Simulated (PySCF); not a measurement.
## Atomic calculation for Ir²⁺

System: Ir²⁺, configuration 1s2 2s2 2p6 3s2 3p6 3d10 4s2 4p6 4d10 4f14 5s2 5p6 5d7, multiplicity 4.
Method: unrestricted B2PLYP, aug-cc-pVTZ-PP plus 1 even-tempered diffuse shell per l with ECP60, scalar-relativistic core potential (PySCF).

Key numbers:

```
                                                                                   quantity                      value
                                                                                    outcome                  converged
                                   total energy (valence electrons, under a core potential)        −103.241750 hartree
                                                                          mean-field energy        −103.195311 hartree
second-order correlation (valence shells only, unscaled; the total energy holds 0.27 of it)          −0.171995 hartree
                                                                                       ⟨S²⟩                      3.753
                                                                                       ⟨L²⟩                      12.02
                                                                             SCF iterations                          6
                                                                                   hardware  1 CPU thread, shared host
                                                                                   CPU time    6.8 s (integrals apart)
```

Input:
```python
from pyscf import gto, scf, dft, mp, cc
import basis_set_exchange as bse
txt = bse.get_basis("aug-cc-pVTZ-PP", elements=["Ir"], fmt="nwchem", header=False, augment_diffuse=1)
cut = txt.index("\nECP")
mol = gto.M(atom="Ir 0 0 0", charge=2, spin=3, symmetry="D2h",
            basis=gto.basis.parse(txt[:cut]),
            ecp={"Ir": gto.basis.parse_ecp(txt[cut:])})
mf = dft.UKS(mol, xc="0.53*HF + 0.47*B88, 0.73*LYP")
mf.irrep_nelec = {'Ag': (3, 2), 'B1g': (1, 1), 'B2g': (1, 0), 'B3g': (1, 0), 'B1u': (1, 1), 'B2u': (1, 1), 'B3u': (1, 1)}
mf.kernel()
```

The script is an equivalent of what the driver set up; the driver started from orbitals of its own, so the log can be shorter than this script's would be, and it computed the properties (radii, ⟨L²⟩, response) afterwards. It held the occupations shell by shell, which the script's counts by irreducible representation don't always enforce. The second-order step of the double hybrid, with the core frozen, followed the SCF and isn't in the script.

Launched within a batch (the task file carries these settings):
```bash
OMP_NUM_THREADS=1 python <driver script> TASK.json OUT
```

The program's output (extracts):
```
damping factor = 0
level_shift factor = 0
DIIS = <class 'pyscf.scf.diis.CDIIS'>
diis_start_cycle = 1
diis_space = 10
diis_damp = 0
SCF conv_tol = 1e-09
SCF conv_tol_grad = None
number electrons alpha = 9  beta = 6
XC functionals = 0.53*HF + 0.47*B88, 0.73*LYP
    A. D. Becke.,  Phys. Rev. A 38, 3098 (1988)
    C. Lee, W. Yang, and R. G. Parr.,  Phys. Rev. B 37, 785 (1988)
    B. Miehlich, A. Savin, H. Stoll, and H. Preuss.,  Chem. Phys. Lett. 157, 200 (1989)
cycle= 1 E= -103.19523172378  delta_E= -0.00498  |g|= 0.0164  |ddm|= 0.0671
cycle= 2 E= -103.195308078189  delta_E= -7.64e-05  |g|= 0.00279  |ddm|= 0.00799
cycle= 3 E= -103.195310597994  delta_E= -2.52e-06  |g|= 0.00103  |ddm|= 0.00235
cycle= 4 E= -103.195310916615  delta_E= -3.19e-07  |g|= 0.000109  |ddm|= 0.00062
cycle= 5 E= -103.195310924816  delta_E= -8.2e-09  |g|= 8.86e-06  |ddm|= 0.000144
cycle= 6 E= -103.195310924864  delta_E= -4.81e-11  |g|= 8.32e-07  |ddm|= 8.93e-06
converged SCF energy = -103.195310924864  <S^2> = 3.7527614  2S+1 = 4.0013805
```

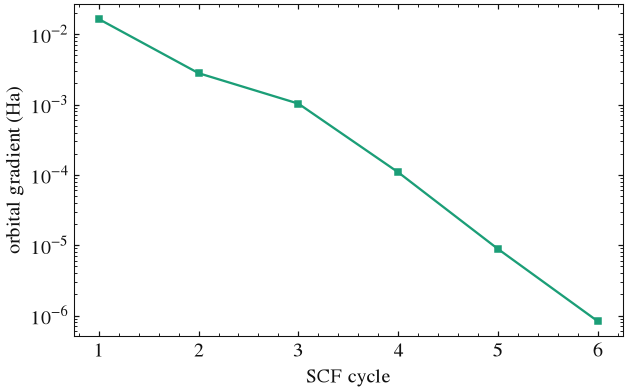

Convergence: orbital gradient against the SCF cycle. The residual falls at every step. It goes from 0.016 to 8.3×10⁻⁷ in 6 steps.

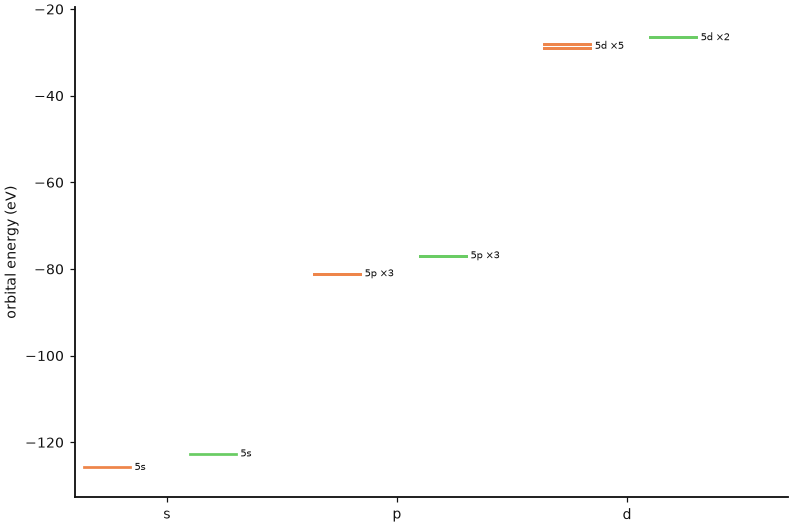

Orbital energies of the mean field, from the top down to −125.8 eV, by angular momentum, α spin at the left of each column and β at the right; ×n counts the orbitals under one label. The highest filled orbital is 5d β at −26.5 eV, the lowest empty one s α at −18.9 eV.
